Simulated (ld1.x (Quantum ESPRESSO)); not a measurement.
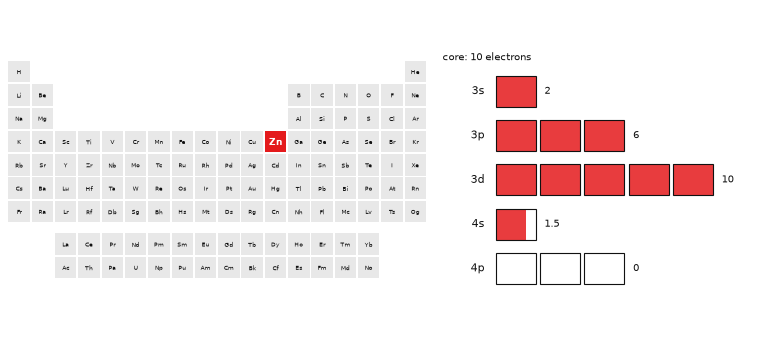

Left, the place of zinc in the periodic table; right, the valence shells of the reference configuration: a box for each of the 2l + 1 orbitals, shaded by the share of the shell that is filled, with the electron count at the right.

**Run report: Zn, pseudopotential generation (part 1 of 2)**

Zinc (Zn, Z = 30), core [Ne], reference valence 3s2 3p6 3d10 4s1.5 4p0 (an ion of charge +0.5), valence charge 20. Computed at this level: PAW potential, LDA (PZ), fully relativistic, made with ld1.x (Quantum ESPRESSO) 7.5.

### Log
```
     Program LD1 v.7.5
     --------------------------- All-electron run ----------------------------

     Zn
     dirac relativistic calculation

     atomic number is 30.00
     dft =PZ   lsd =0 sic =0 latt =0  beta=0.20 tr2=1.0E-14
     Exchange-correlation= PZ
                           (   1   1   0   0   0   0   0)
     mesh =1201 r(mesh) =  99.36527 a.u. xmin = -7.00 dx = 0.01250
     1 Ry =  13.60569312 eV, c = 137.03599908

     n l j   nl                  e(Ry)          e(Ha)          e(eV)
     Spin orbit split results
     1 0 0.5 1S 1( 2.00)      -698.9237      -349.4618     -9509.3409
     2 0 0.5 2S 1( 2.00)       -85.2843       -42.6421     -1160.3515
     2 1 0.5 2P 1( 2.00)       -75.2384       -37.6192     -1023.6707
     2 1 1.5 2P 1( 4.00)       -73.4876       -36.7438      -999.8499
     3 0 0.5 3S 1( 2.00)        -9.7936        -4.8968      -133.2484
     3 1 0.5 3P 1( 2.00)        -6.6130        -3.3065       -89.9749
     3 1 1.5 3P 1( 4.00)        -6.3869        -3.1935       -86.8985
     3 2 1.5 3D 1( 4.00)        -1.1228        -0.5614       -15.2770
     3 2 2.5 3D 1( 6.00)        -1.0964        -0.5482       -14.9178
     4 0 0.5 4S 1( 1.50)        -0.7455        -0.3727       -10.1430
     4 1 0.5 4P 1( 0.00)        -0.3302        -0.1651        -4.4921
     4 1 1.5 4P 1( 0.00)        -0.3228        -0.1614        -4.3913
     Averaged results
     1 0     1S 1( 2.00)      -698.9237      -349.4618     -9509.3409
     2 0     2S 1( 2.00)       -85.2843       -42.6421     -1160.3515
     2 1     2P 1( 6.00)       -74.0712       -37.0356     -1007.7901
     3 0     3S 1( 2.00)        -9.7936        -4.8968      -133.2484
     3 1     3P 1( 6.00)        -6.4623        -3.2311       -87.9239
     3 2     3D 1(10.00)        -1.1070        -0.5535       -15.0615
     4 0     4S 1( 1.50)        -0.7455        -0.3727       -10.1430
     4 1     4P 1( 0.00)        -0.3252        -0.1626        -4.4249

     final scf error:  9.6E-15 reached in  32 iterations

     Etot =   -3586.463197 Ry,   -1793.231598 Ha,  -48796.317649 eV

     Ekin =    3651.655719 Ry,    1825.827860 Ha,   49683.307105 eV
     Encl =   -8648.339162 Ry,   -4324.169581 Ha, -117666.648657 eV
     Eh   =    1547.644690 Ry,     773.822345 Ha,   21056.778714 eV
     Exc  =    -137.424444 Ry,     -68.712222 Ha,   -1869.754810 eV

     normalization and overlap integrals

     s(1S/1S) =  1.000000  <r> =   0.0504  <r2> =    0.0034  r(max) =   0.0329
     s(2S/2S) =  1.000000  <r> =   0.2264  <r2> =    0.0605  r(max) =   0.1894
     s(2P/2P) =  1.000000  <r> =   0.1961  <r2> =    0.0473  r(max) =   0.1494
     s(2P/2P) =  1.000000  <r> =   0.1995  <r2> =    0.0488  r(max) =   0.1532
     s(3S/3S) =  1.000000  <r> =   0.6823  <r2> =    0.5387  r(max) =   0.5908
     s(3P/3P) =  1.000000  <r> =   0.7069  <r2> =    0.5913  r(max) =   0.5835
     s(3P/3P) =  1.000000  <r> =   0.7179  <r2> =    0.6099  r(max) =   0.5983
     s(3D/3D) =  1.000000  <r> =   0.9003  <r2> =    1.0939  r(max) =   0.5620
     s(3D/3D) =  1.000000  <r> =   0.9085  <r2> =    1.1155  r(max) =   0.5620
     s(4S/4S) =  1.000000  <r> =   2.4911  <r2> =    7.1968  r(max) =   2.0366
     s(4P/4P) =  1.000000  <r> =   3.4025  <r2> =   13.6744  r(max) =   2.6813
     s(4P/4P) =  1.000000  <r> =   3.4519  <r2> =   14.0660  r(max) =   2.7150

     ------------------------ End of All-electron run ------------------------

     --------------------- Generating PAW atomic setup --------------------

      Generating local potential from pseudized AE potential:
      Matching radius rcloc =   0.9500

      Local pseudo, rcloc= 0.950 Estimated cut-off energy=    27.35 Ry

      Computing core charge for nlcc:

       r > 0.31 : true rho core
       r < 0.31 : rho core = a sin(br)/r    a=  87.51  b=   8.42

      Integrated core pseudo-charge :   4.47

     Fully relativistic calculation: |psi|^2

     Wfc 3S LC norm =  0.99950181 SC norm =  0.00049804 missing  0.00000015
     Speed at rcutus      1.217 a.u.,  v/c =  0.008877,  (v/c)^2 = -0.00007881

     Wfc 4S LC norm =  0.99995634 SC norm =  0.00003888 missing  0.00000478
     Speed at rcutus      0.647 a.u.,  v/c =  0.004723,  (v/c)^2 =  0.00002231

     Wfc 3P LC norm =  0.99954979 SC norm =  0.00045007 missing  0.00000014
     Speed at rcutus      0.543 a.u.,  v/c =  0.003965,  (v/c)^2 = -0.00001572

     Wfc 3P LC norm =  0.99956077 SC norm =  0.00043874 missing  0.00000049
     Speed at rcutus      0.551 a.u.,  v/c =  0.004019,  (v/c)^2 = -0.00001615

     Wfc 4P LC norm =  0.99997721 SC norm =  0.00002108 missing  0.00000171
     Speed at rcutus      0.555 a.u.,  v/c =  0.004049,  (v/c)^2 =  0.00001639

     Wfc 4P LC norm =  0.99997783 SC norm =  0.00001574 missing  0.00000643
     Speed at rcutus      0.534 a.u.,  v/c =  0.003900,  (v/c)^2 =  0.00001521

     Wfc 3D LC norm =  0.99970288 SC norm =  0.00029710 missing  0.00000003
     Speed at rcutus      1.093 a.u.,  v/c =  0.007974,  (v/c)^2 =  0.00006359

     Wfc 3D LC norm =  0.99970639 SC norm =  0.00028938 missing  0.00000423
     Speed at rcutus      1.103 a.u.,  v/c =  0.008049,  (v/c)^2 =  0.00006479
      Wfc-us  3S rcutus= 1.104  Estimated cut-off energy=    44.11 Ry
      Wfc-us  4S rcutus= 1.104  Estimated cut-off energy=    89.49 Ry
      Wfc-us  3P rcutus= 1.490  Estimated cut-off energy=    39.35 Ry
      Wfc-us  3P rcutus= 1.490  Estimated cut-off energy=    39.25 Ry
      Wfc-us  4P rcutus= 1.490  Estimated cut-off energy=    30.13 Ry
      Wfc-us  4P rcutus= 1.490  Estimated cut-off energy=    74.56 Ry
      Wfc-us  3D rcutus= 1.251  Estimated cut-off energy=    74.26 Ry
      Wfc-us  3D rcutus= 1.251  Estimated cut-off energy=    74.21 Ry
      Wfc-us  3D rcutus= 1.251  Estimated cut-off energy=    77.36 Ry
      Wfc-us  3D rcutus= 1.251  Estimated cut-off energy=    77.00 Ry

     Required augmentation: BESSEL   radius:    0.700000
     Suggested rho cutoff for augmentation: 200.42 Ry

     Estimated PAW energy = -544.187196 Ryd

     The PAW screened D coefficients
    10.73385     5.06210     0.00000     0.00000     0.00000     0.00000
     0.00000     0.00000     0.00000     0.00000
     5.06210     1.85274     0.00000     0.00000     0.00000     0.00000
     0.00000     0.00000     0.00000     0.00000
     0.00000     0.00000    -4.87256     0.00000    -0.54142     0.00000
     0.00000     0.00000     0.00000     0.00000
     0.00000     0.00000     0.00000    -4.56345     0.00000     1.07083
     0.00000     0.00000     0.00000     0.00000
     0.00000     0.00000    -0.54142     0.00000     0.06316     0.00000
     0.00000     0.00000     0.00000     0.00000
     0.00000     0.00000     0.00000     1.07083     0.00000     0.36811
     0.00000     0.00000     0.00000     0.00000
     0.00000     0.00000     0.00000     0.00000     0.00000     0.00000
    -2.00810     0.00000    -1.10784     0.00000
     0.00000     0.00000     0.00000     0.00000     0.00000     0.00000
     0.00000    -1.97741     0.00000    -1.09497
     0.00000     0.00000     0.00000     0.00000     0.00000     0.00000
    -1.10784     0.00000    -0.60885     0.00000
     0.00000     0.00000     0.00000     0.00000     0.00000     0.00000
     0.00000    -1.09497     0.00000    -0.60431

     The PAW descreened D coefficients (US)
     4.06894    -0.42617     0.00000     0.00000     0.00000     0.00000
     0.00000     0.00000     0.00000     0.00000
    -0.42617    -0.86927     0.00000     0.00000     0.00000     0.00000
     0.00000     0.00000     0.00000     0.00000
     0.00000     0.00000    22.78576     0.00000     4.45735     0.00000
     0.00000     0.00000     0.00000     0.00000
     0.00000     0.00000     0.00000    22.29036     0.00000    -4.42758
     0.00000     0.00000     0.00000     0.00000
     0.00000     0.00000     4.45735     0.00000     0.59857     0.00000
     0.00000     0.00000     0.00000     0.00000
     0.00000     0.00000     0.00000    -4.42758     0.00000    -7.30095
     0.00000     0.00000     0.00000     0.00000
     0.00000     0.00000     0.00000     0.00000     0.00000     0.00000
    15.51881     0.00000     9.06003     0.00000
     0.00000     0.00000     0.00000     0.00000     0.00000     0.00000
     0.00000    15.32094     0.00000     8.94354
     0.00000     0.00000     0.00000     0.00000     0.00000     0.00000
     9.06003     0.00000     5.28933     0.00000
     0.00000     0.00000     0.00000     0.00000     0.00000     0.00000
     0.00000     8.94354     0.00000     5.22060

     ------------------- End of pseudopotential generation -------------------

     --------------------------- All-electron run ----------------------------

     Zn
     dirac relativistic calculation

     atomic number is 30.00
     dft = SLA  PZ   NOGX NOGC   lsd =0 sic =0 latt =0  beta=0.20 tr2=1.0E-14
     Exchange-correlation=  SLA  PZ   NOGX NOGC
                           (   1   1   0   0   0   0   0)
     mesh =1201 r(mesh) =  99.36527 a.u. xmin = -7.00 dx = 0.01250
     1 Ry =  13.60569312 eV, c = 137.03599908

     n l j   nl                  e(Ry)          e(Ha)          e(eV)
     Spin orbit split results
     1 0 0.5 1S 1( 2.00)      -698.9237      -349.4618     -9509.3409
     2 0 0.5 2S 1( 2.00)       -85.2843       -42.6421     -1160.3515
     2 1 0.5 2P 1( 2.00)       -75.2384       -37.6192     -1023.6707
     2 1 1.5 2P 1( 4.00)       -73.4876       -36.7438      -999.8499
     3 0 0.5 3S 1( 2.00)        -9.7936        -4.8968      -133.2484
     3 1 0.5 3P 1( 2.00)        -6.6130        -3.3065       -89.9749
     3 1 1.5 3P 1( 4.00)        -6.3869        -3.1935       -86.8985
     3 2 1.5 3D 1( 4.00)        -1.1228        -0.5614       -15.2770
     3 2 2.5 3D 1( 6.00)        -1.0964        -0.5482       -14.9178
     4 0 0.5 4S 1( 1.50)        -0.7455        -0.3727       -10.1430
     4 1 0.5 4P 1( 0.00)        -0.3302        -0.1651        -4.4921
     4 1 1.5 4P 1( 0.00)        -0.3228        -0.1614        -4.3913
     Averaged results
     1 0     1S 1( 2.00)      -698.9237      -349.4618     -9509.3409
     2 0     2S 1( 2.00)       -85.2843       -42.6421     -1160.3515
     2 1     2P 1( 6.00)       -74.0712       -37.0356     -1007.7901
     3 0     3S 1( 2.00)        -9.7936        -4.8968      -133.2484
     3 1     3P 1( 6.00)        -6.4623        -3.2311       -87.9239
     3 2     3D 1(10.00)        -1.1070        -0.5535       -15.0615
     4 0     4S 1( 1.50)        -0.7455        -0.3727       -10.1430
     4 1     4P 1( 0.00)        -0.3252        -0.1626        -4.4249

     final scf error:  9.6E-15 reached in  32 iterations

     Etot =   -3586.463197 Ry,   -1793.231598 Ha,  -48796.317649 eV

     Ekin =    3651.655719 Ry,    1825.827860 Ha,   49683.307105 eV
     Encl =   -8648.339162 Ry,   -4324.169581 Ha, -117666.648657 eV
     Eh   =    1547.644690 Ry,     773.822345 Ha,   21056.778714 eV
     Exc  =    -137.424444 Ry,     -68.712222 Ha,   -1869.754810 eV

     normalization and overlap integrals

     s(1S/1S) =  1.000000  <r> =   0.0504  <r2> =    0.0034  r(max) =   0.0329
     s(2S/2S) =  1.000000  <r> =   0.2264  <r2> =    0.0605  r(max) =   0.1894
     s(2P/2P) =  1.000000  <r> =   0.1961  <r2> =    0.0473  r(max) =   0.1494
     s(2P/2P) =  1.000000  <r> =   0.1995  <r2> =    0.0488  r(max) =   0.1532
     s(3S/3S) =  1.000000  <r> =   0.6823  <r2> =    0.5387  r(max) =   0.5908
     s(3P/3P) =  1.000000  <r> =   0.7069  <r2> =    0.5913  r(max) =   0.5835
     s(3P/3P) =  1.000000  <r> =   0.7179  <r2> =    0.6099  r(max) =   0.5983
     s(3D/3D) =  1.000000  <r> =   0.9003  <r2> =    1.0939  r(max) =   0.5620
     s(3D/3D) =  1.000000  <r> =   0.9085  <r2> =    1.1155  r(max) =   0.5620
     s(4S/4S) =  1.000000  <r> =   2.4911  <r2> =    7.1968  r(max) =   2.0366
     s(4P/4P) =  1.000000  <r> =   3.4025  <r2> =   13.6744  r(max) =   2.6813
     s(4P/4P) =  1.000000  <r> =   3.4519  <r2> =   14.0660  r(max) =   2.7150

     ------------------------ End of All-electron run ------------------------

     Computing logarithmic derivative in   1.65711
     Computing logarithmic derivative in   1.65711
     Computing the partial wave expansion
     R is outside the sphere for l=    0 j= 0.50
     R is outside the sphere for l=    0 j= 0.50
     R is outside the sphere for l=    1 j= 0.50
     R is outside the sphere for l=    1 j= 0.50
     R is outside the sphere for l=    1 j= 1.50
     R is outside the sphere for l=    1 j= 1.50
     R is outside the sphere for l=    2 j= 1.50
     R is outside the sphere for l=    2 j= 1.50
     R is outside the sphere for l=    2 j= 2.50
     R is outside the sphere for l=    2 j= 2.50

     ---------------------- Testing the pseudopotential ----------------------

     Zn
     dirac relativistic calculation

     atomic number is 30.00   valence charge is 20.00
     dft = SLA  PZ   NOGX NOGC   lsd =0 sic =0 latt =0  beta=0.20 tr2=1.0E-14
     mesh =1201 r(mesh) =  99.36527 xmin = -7.00 dx = 0.01250

     n l  j  nl             e AE (Ry)       e PS (Ry)    De AE-PS (Ry)
     1 0 0.5 3S   1( 2.00)       -9.79358       -9.79360        0.00002
     2 1 0.5 3P   1( 2.00)       -6.61304       -6.61304        0.00001
     2 1 1.5 3P   1( 4.00)       -6.38692       -6.38693        0.00001
     3 2 1.5 3D   1( 4.00)       -1.12284       -1.12285        0.00001
     3 2 2.5 3D   1( 6.00)       -1.09644       -1.09646        0.00002
     2 0 0.5 4S   1( 1.50)       -0.74550       -0.74549       -0.00000
     3 1 0.5 4P   1( 0.00)       -0.33016       -0.33016       -0.00001
     3 1 1.5 4P   1( 0.00)       -0.32276       -0.32277        0.00001

     eps = 5.7E-15  iter =  6

     Etot =   -3586.463197 Ry,   -1793.231598 Ha,  -48796.317649 eV
     Etotps =  -544.187027 Ry,    -272.093514 Ha,   -7404.041694 eV

     Ekin =     505.073024 Ry,     252.536512 Ha,    6871.868563 eV
     Encl =   -1307.720157 Ry,    -653.860079 Ha,  -17792.439153 eV
     Ehrt =     395.884570 Ry,     197.942285 Ha,    5386.283965 eV
     Ecxc =    -137.424463 Ry,     -68.712231 Ha,   -1869.755068 eV
     (Ecc =     -19.083034 Ry,      -9.541517 Ha,    -259.637900 eV)

     ---------------------- End of pseudopotential test ----------------------
```

### Output of the test run (extracts)
```
     ---------------------- Testing the pseudopotential ----------------------

     Zn
     dirac relativistic calculation

     atomic number is 30.00   valence charge is 20.00
     dft =SLA  PZ   NOGX NOGC   lsd =0 sic =0 latt =0  beta=0.20 tr2=1.0E-14
     mesh =1201 r(mesh) =  99.36527 xmin = -7.00 dx = 0.01250

     n l  j  nl             e AE (Ry)       e PS (Ry)    De AE-PS (Ry)
     1 0 0.5 3S   1( 2.00)       -9.79358       -9.79360        0.00002
     2 1 0.5 3P   1( 2.00)       -6.61304       -6.61304        0.00001
     2 1 1.5 3P   1( 4.00)       -6.38692       -6.38693        0.00001
     3 2 1.5 3D   1( 4.00)       -1.12284       -1.12285        0.00001
     3 2 2.5 3D   1( 6.00)       -1.09644       -1.09646        0.00002
     2 0 0.5 4S   1( 1.50)       -0.74550       -0.74549       -0.00000
     3 1 0.5 4P   1( 0.00)       -0.33016       -0.33016       -0.00001
     3 1 1.5 4P   1( 0.00)       -0.32276       -0.32277        0.00001

     eps = 5.7E-15  iter =  6

     Etot =   -3586.463197 Ry,   -1793.231598 Ha,  -48796.317649 eV
     Etotps =  -544.187027 Ry,    -272.093514 Ha,   -7404.041694 eV

     Ekin =     505.073024 Ry,     252.536512 Ha,    6871.868563 eV
     Encl =   -1307.720157 Ry,    -653.860079 Ha,  -17792.439153 eV
     Ehrt =     395.884570 Ry,     197.942285 Ha,    5386.283965 eV
     Ecxc =    -137.424463 Ry,     -68.712231 Ha,   -1869.755068 eV
     (Ecc =     -19.083034 Ry,      -9.541517 Ha,    -259.637900 eV)

     ---------------------- End of pseudopotential test ----------------------

     ---------------------- Testing the pseudopotential ----------------------

     Zn
     dirac relativistic calculation

     atomic number is 30.00   valence charge is 20.00
     dft =SLA  PZ   NOGX NOGC   lsd =0 sic =0 latt =0  beta=0.20 tr2=1.0E-14
     mesh =1201 r(mesh) =  99.36527 xmin = -7.00 dx = 0.01250

     n l  j  nl             e AE (Ry)       e PS (Ry)    De AE-PS (Ry)
     1 0 0.5 3S   1( 2.00)       -9.45106       -9.45149        0.00044
     2 1 0.5 3P   1( 2.00)       -6.27020       -6.27040        0.00020
     2 1 1.5 3P   1( 4.00)       -6.04392       -6.04411        0.00019
     3 2 1.5 3D   1( 4.00)       -0.78178       -0.78200        0.00022
     3 2 2.5 3D   1( 6.00)       -0.75547       -0.75569        0.00022
     2 0 0.5 4S   1( 2.00)       -0.45755       -0.45752       -0.00003
     3 1 0.5 4P   1( 0.00)       -0.09402       -0.09401       -0.00001
     3 1 1.5 4P   1( 0.00)       -0.08914       -0.08936        0.00023

     eps = 6.9E-15  iter = 11

     Etot =   -3586.762952 Ry,   -1793.381476 Ha,  -48800.396029 eV
     Etotps =  -544.486774 Ry,    -272.243387 Ha,   -7408.119956 eV
     dEtot_ae =      -0.299755 Ry
     dEtot_ps =      -0.299747 Ry,   Delta E=      -0.000009 Ry

     Ekin =     505.302188 Ry,     252.651094 Ha,    6874.986507 eV
     Encl =   -1314.751107 Ry,    -657.375553 Ha,  -17888.100090 eV
     Ehrt =     402.600632 Ry,     201.300316 Ha,    5477.660651 eV
     Ecxc =    -137.638488 Ry,     -68.819244 Ha,   -1872.667024 eV
     (Ecc =     -19.083034 Ry,      -9.541517 Ha,    -259.637900 eV)

     ---------------------- End of pseudopotential test ----------------------

     ---------------------- Testing the pseudopotential ----------------------

     Zn
     dirac relativistic calculation

     atomic number is 30.00   valence charge is 20.00
     dft =SLA  PZ   NOGX NOGC   lsd =0 sic =0 latt =0  beta=0.20 tr2=1.0E-14
     mesh =1201 r(mesh) =  99.36527 xmin = -7.00 dx = 0.01250

     n l  j  nl             e AE (Ry)       e PS (Ry)    De AE-PS (Ry)
     1 0 0.5 3S   1( 2.00)      -10.16771      -10.16728       -0.00044
     2 1 0.5 3P   1( 2.00)       -6.98746       -6.98724       -0.00023
     2 1 1.5 3P   1( 4.00)       -6.76153       -6.76131       -0.00021
     3 2 1.5 3D   1( 4.00)       -1.49449       -1.49425       -0.00024
     3 2 2.5 3D   1( 6.00)       -1.46798       -1.46776       -0.00022
     2 0 0.5 4S   1( 1.00)       -1.05444       -1.05448        0.00004
     3 1 0.5 4P   1( 0.00)       -0.59448       -0.59449        0.00002
     3 1 1.5 4P   1( 0.00)       -0.58471       -0.58503        0.00032

     eps = 9.3E-16  iter = 11

     Etot =   -3586.013965 Ry,   -1793.006982 Ha,  -48790.205541 eV
     Etotps =  -543.737788 Ry,    -271.868894 Ha,   -7397.929480 eV
     dEtot_ae =       0.449232 Ry
     dEtot_ps =       0.449239 Ry,   Delta E=      -0.000008 Ry

     Ekin =     504.691217 Ry,     252.345609 Ha,    6866.673826 eV
     Encl =   -1299.957212 Ry,    -649.978606 Ha,  -17686.818898 eV
     Ehrt =     388.723838 Ry,     194.361919 Ha,    5288.857253 eV
     Ecxc =    -137.195632 Ry,     -68.597816 Ha,   -1866.641661 eV
     (Ecc =     -19.083034 Ry,      -9.541517 Ha,    -259.637900 eV)

     ---------------------- End of pseudopotential test ----------------------

     ---------------------- Testing the pseudopotential ----------------------

     Zn
     dirac relativistic calculation

     atomic number is 30.00   valence charge is 20.00
     dft =SLA  PZ   NOGX NOGC   lsd =0 sic =0 latt =0  beta=0.20 tr2=1.0E-14
     mesh =1201 r(mesh) =  99.36527 xmin = -7.00 dx = 0.01250

     n l  j  nl             e AE (Ry)       e PS (Ry)    De AE-PS (Ry)
     1 0 0.5 3S   1( 2.00)      -10.99256      -10.99104       -0.00151
     2 1 0.5 3P   1( 2.00)       -7.81277       -7.81191       -0.00086
     2 1 1.5 3P   1( 4.00)       -7.58722       -7.58640       -0.00082
     3 2 1.5 3D   1( 4.00)       -2.31071       -2.30983       -0.00088
     3 2 2.5 3D   1( 6.00)       -2.28390       -2.28305       -0.00085
     2 0 0.5 4S   1( 0.00)       -1.70818       -1.70835        0.00017
     3 1 0.5 4P   1( 0.00)       -1.16365       -1.16384        0.00019
     3 1 1.5 4P   1( 0.00)       -1.14884       -1.15419        0.00535  !

     eps = 2.0E-15  iter = 11

     Etot =   -3584.634469 Ry,   -1792.317235 Ha,  -48771.436549 eV
     Etotps =  -542.358200 Ry,    -271.179100 Ha,   -7379.159237 eV
     dEtot_ae =       1.828727 Ry
     dEtot_ps =       1.828827 Ry,   Delta E=      -0.000100 Ry

     Ekin =     503.426703 Ry,     251.713352 Ha,    6849.469237 eV
     Encl =   -1282.566440 Ry,    -641.283220 Ha,  -17450.205392 eV
     Ehrt =     373.507531 Ry,     186.753766 Ha,    5081.828852 eV
     Ecxc =    -136.725995 Ry,     -68.362998 Ha,   -1860.251934 eV
     (Ecc =     -19.083034 Ry,      -9.541517 Ha,    -259.637900 eV)

     ---------------------- End of pseudopotential test ----------------------
```

(Continued in part 2.) Outcome of the run: generated.

Cost: the run behind this took 2 s of wall time on one thread (processor not recorded).
